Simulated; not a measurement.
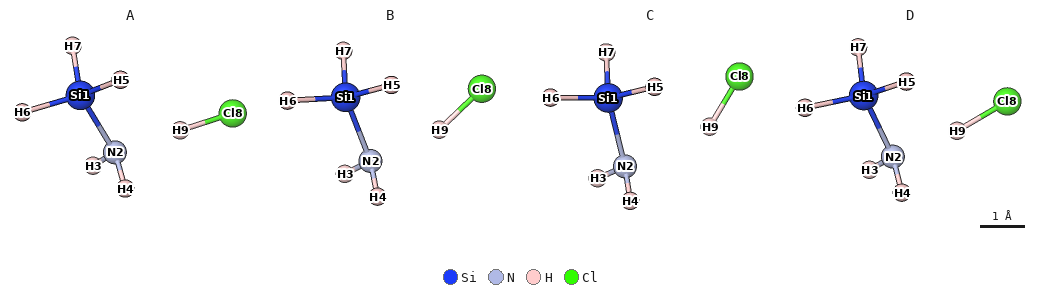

4 geometries from one relaxation of SiNH6Cl, in shuffled order. The picture is a ball-and-stick view, seen at a tilt.

The run was meant to prepare an end point of a later path (reaction) calculation, from a guessed geometry; whether the relaxed structure still is that end point isn't judged here.

Method: RKS PBE0/6-31G* in the program. Set-up: no spin polarisation; force threshold 0.03 eV/Å; at most 50 steps.

Put them in the order of the run, from the start to the converged end.

Answer. C, B, D, A. They are steps 0, 2, 4, 9, at +0.316 eV, +0.119 eV, +0.025 eV relative to the last. Over 8 accepted moves (9 points after the start) the energy falls by 0.316 eV. The largest force component goes from 0.87 to 0.012 eV/Å. The line search rejected the trial step at point 8 of the run, counted from 0. The atom that moves furthest after the best rigid fit is Cl8 (1.02 Å). Largest moves by element: Cl 1.02 Å, H 0.46 Å, N 0.39 Å, Si 0.22 Å. Some distances before and after: Si1–N2 1.794 → 1.772 Å, Cl8–H9 1.335 → 1.355 Å, Si1–H6 1.496 → 1.491 Å. The run took 29 s on 1 thread of Arm Neoverse V1 (shared host), peak memory 0.13 GiB.

Limits of the set-up: the start holds two separate molecules, 2.2 Å apart at their closest, whose relative position is a soft coordinate and is computed without a dispersion correction.
